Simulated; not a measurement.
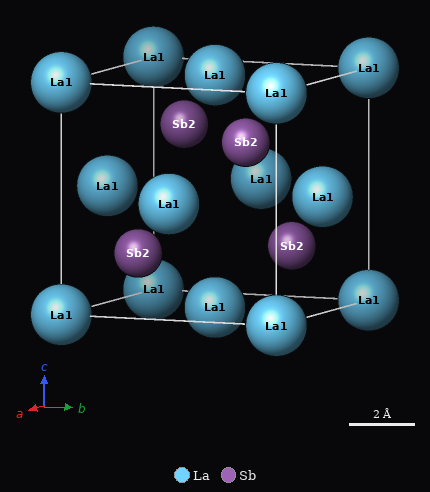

Fig. 1: The structure as given in the input (spheres-only view of the cell 4 times as large as that of the calculation, set on its symmetry axes, seen slightly off an axis; atoms are numbered from 1 in the order of the input). An atom can appear more than once, as a periodic image.

## Run report: LaSb, single-point calculation

- system: LaSb (F-43m, 2 atoms in the cell)
- method: DFT, PBE, plane waves, PAW, no spin polarisation

The structure was built on a prototype by a generator. The geometry comes from this level: r2SCAN. It belongs to a series of runs on one base structure; here: scf.mixing.ndim = 30. Figures and captions count atoms from 1; the log counts them from 0 in places.

Input file
```yaml
crystal:
  lattice:
    - [0.0, 3.6369725289, 3.6369725289]
    - [3.6369725289, 0.0, 3.6369725289]
    - [3.6369725289, 3.6369725289, 0.0]
  atoms:
    - { symbol: La, position: [0.0, 0.0, 0.0] }
    - { symbol: Sb, position: [0.25, 0.25, 0.25] }
kpoints:
  mp_grid: { grid: [4, 4, 4] }
hamiltonian:
  xc: pbe
scf:
  occupations: { method: fixed }
  n_extra_bands: 4
  mixing: { ndim: 30 }
  max_iter: 60
output:
  forces: true
  stress: true
  eigenvalues: true
```

Command:
```bash
dft run input.yaml --threads 4 --pin off --max-ram 3686MiB --backend cpu --events-out ev --progress --plain --runs-dir out
```

What the program printed
```
scf.n_extra_bands = 4 over 13 filled bands (N_el = 26.0): the run solves 17 bands
Engine: dft, aarch64-unknown-linux-gnu
Pseudopotentials: kind: paw
Pseudopotential: La, paw, valence charge 11, recommended cutoff 420 eV (normal), La.paw
Pseudopotential: Sb, paw, valence charge 15, recommended cutoff 420 eV (normal), Sb.paw
Functional definition: PBE
  parameter kappa = 0.804
  parameter beta = 0.06672455060314922
  exchange = pbe_x(kappa = kappa, mu = beta*pi^2/3)
  correlation = pbe_c(beta = beta)
Crystal: 2 atoms, lattice volume = 96.217 Å³
Basis set: ecut = 420 eV, 1893 PW (Γ), exchange–correlation on 72×72×72 points (8 copies of the dense FFT grid, shifted against one another)
Bands: 17, of which v1, the nominal top of the filled ones, is band 13 counted from 1 (12 counted from 0)
Symmetry: 24 space group operations
Space group: F-43m (ITA 216), of the structure as read, at distance tolerance 4.6e-5 Å
k-points: 8 of 64 (time reversal used)
Non-local potential: La, projectors of the file, l = 0: 3, l = 1: 2, l = 2: 2, l = 3: 3
Non-local potential: Sb, projectors of the file, l = 0: 2, l = 1: 2, l = 2: 2, l = 3: 2
PAW form: soft (Blöchl's): semilocal exchange-correlation on the pseudo side does not see the compensation charge
PAW one-centre angular grid: La, 590 points (default); XC on 64 Gauss nodes
PAW one-centre angular grid: Sb, 590 points (default); XC on 64 Gauss nodes
Initial density: superposition of atomic densities (neutral atoms: chi_scale 0, normalization atom), corrected by the library's trained network
Initial wavefunctions: pseudopotential atomic-orbital guess
Functional: x = pbe(κ = 0.804, μ = 0.2195149727645171), c = pbe(β = 0.06672455060314922)
SCF iter   1: F=—  HF=-12736.053754 eV  |F-HF|=—  |Δ(HF+E_count)|=         —  Δρ=2.28e-3  dr2=6.02e-3  ethr=1.77e-3  ⟨swp⟩=4.1  Hψ=548  notcnv=0  defer=5
preconditioner: auto → none  [insulator: Δε(μ)=1.294 eV  Ē_g=4.463 eV  n_scr=14 (ndim 30)  ℏωp=10.7 eV  f_vac=0.078  ε∞_Penn≈6.8]
SCF iter   2: F=—  HF=-12736.052095 eV  |F-HF|=—  |Δ(HF+E_count)|=   1.66e-3  Δρ=1.01e-3  dr2=1.38e-3  ethr=2.32e-5  ⟨swp⟩=3.8  Hψ=364  notcnv=0  defer=12
SCF iter   3: F=—  HF=-12736.052215 eV  |F-HF|=—  |Δ(HF+E_count)|=   1.20e-4  Δρ=5.06e-4  dr2=2.40e-4  ethr=5.32e-6  ⟨swp⟩=4.6  Hψ=305  notcnv=0  defer=13
SCF iter   4: F=—  HF=-12736.052355 eV  |F-HF|=—  |Δ(HF+E_count)|=   1.41e-4  Δρ=2.43e-4  dr2=4.75e-5  ethr=9.23e-7  ⟨swp⟩=2.1  Hψ=188  notcnv=0  defer=13
SCF iter   5: F=—  HF=-12736.052415 eV  |F-HF|=—  |Δ(HF+E_count)|=   6.00e-5  Δρ=5.57e-5  dr2=2.54e-6  ethr=1.83e-7  ⟨swp⟩=2.2  Hψ=240  notcnv=0  defer=9
SCF iter   6: F=—  HF=-12736.052419 eV  |F-HF|=—  |Δ(HF+E_count)|=   3.12e-6  Δρ=9.31e-6  dr2=1.04e-7  ethr=9.77e-9  ⟨swp⟩=2.0  Hψ=233  notcnv=0  defer=13
SCF iter   7: F=-12736.052419 eV  HF=-12736.052419 eV  |F-HF|=9.77e-10  |Δ(HF+E_count)|=   3.83e-8  Δρ=1.05e-6  dr2=7.27e-10  ethr=3.85e-10  ⟨swp⟩=8.1  Hψ=791  notcnv=0
SCF 1 converged in 7 iterations: F = -12736.052419 eV  dr2 = 7.27e-10
  greatest PAW one-centre occupation: 0.995 electrons in one spin orbital (limit 2), on the Sb atom at site 1 (counted from 0), in its partial waves of l = 2
SCF converged after 7 iterations
Free energy (F): -12736.052419 eV
Harris-Foulkes:  -12736.052419 eV  (|F-HF|=9.77e-10)
Internal energy: -12736.052419 eV  (E = F + TS)
E sigma→0 (E₀):  -12736.052419 eV
Fermi energy:    5.425280 eV
--- Per-component energies (eV) ---
  E_band       = -310.124998
  E_kinetic    = 397.883412
  E_local      = -2617.828212  (includes V_loc(G=0)·N_el)
  E_nonlocal   = 459.112546
  E_hartree    = 1127.092772
  E_xc         = -276.591737
  E_vxc        = -242.185469  (∫ρ·V_xc dr)
  E_paw        = -9993.581960  (= ΣΔE_a)
  E_vpaw       = -561.292009  (= ΣTr[D̂ρ^β])
  E_aug_tail   = -0.000002  (compensation charges beyond the density's cutoff)
  E_ewald      = -1832.139238
  E_smearing   = -0.000000  (= −TS)
  E_closure    = 0.000000  (closes the sum)
  Σ components = -12736.052419   (vs F -12736.052419, Δ=0.00e0)
--- Forces (eV/Å), atoms counted from 1 ---
  atom   1  La    -0.00000000     0.00000000    -0.00000000
  atom   2  Sb    -0.00000000     0.00000000     0.00000000
  max |Σ_I F_I| component: 1.23e-16 eV/Å
--- Stress (GPa, compression-positive) ---
        0.097334       0.000000      -0.000000
       -0.000000       0.097334       0.000000
       -0.000000       0.000000       0.097334
  P = ⅓ Tr σ = 0.0973 GPa (0.973 kbar)
--- Band table (eV; the first three rows and the last of 8) ---
  k-point 0: bands = ["-27.1068", "-21.5155", "-21.5155", "-21.5155", "-21.4986", "-21.4986", "-10.7558", "-10.7558", "-10.7558", "-2.3775", "4.5064", "4.5064", "4.5064", "7.0137", "7.5514", "7.5514", "7.5514"]
  k-point 1: bands = ["-27.1056", "-21.5151", "-21.5151", "-21.5126", "-21.4986", "-21.4986", "-10.8203", "-10.7644", "-10.7644", "-2.1576", "4.1982", "4.6749", "4.6749", "7.3460", "7.4871", "7.4871", "7.5311"]
  k-point 2: bands = ["-27.1043", "-21.5147", "-21.5147", "-21.5097", "-21.4986", "-21.4986", "-10.8831", "-10.7729", "-10.7729", "-1.9437", "4.2220", "4.8138", "4.8138", "7.3964", "7.4587", "7.4725", "7.4725"]
  k-point 7: bands = ["-27.1035", "-21.5143", "-21.5140", "-21.5083", "-21.4987", "-21.4984", "-10.8742", "-10.8111", "-10.7969", "-1.7934", "4.4180", "4.4803", "5.4253", "6.7365", "7.4574", "7.4896", "7.5390"]
```

Summary

| quantity | value |
| --- | --- |
| outcome | converged |
| space group (tolerance 0.01 Å) | F-43m (216) |
| electrons treated | 26 |
| free energy | −12736.0524 eV |
| Fermi energy | 5.425 eV |
| gap on the k-point mesh | 1.31 eV |
| pressure | 0.10 GPa |
| largest force (length of the vector) | under 0.001 eV/Å |
| hardware | 4 threads of Arm Neoverse V1, 112 GiB of memory available, shared host |
| wall time | 0.7 s (CPU time 2.1 s) |
| peak memory | 0.32 GiB |

Remarks

Settings chosen away from the usual ones: scf.mixing.ndim = 30.
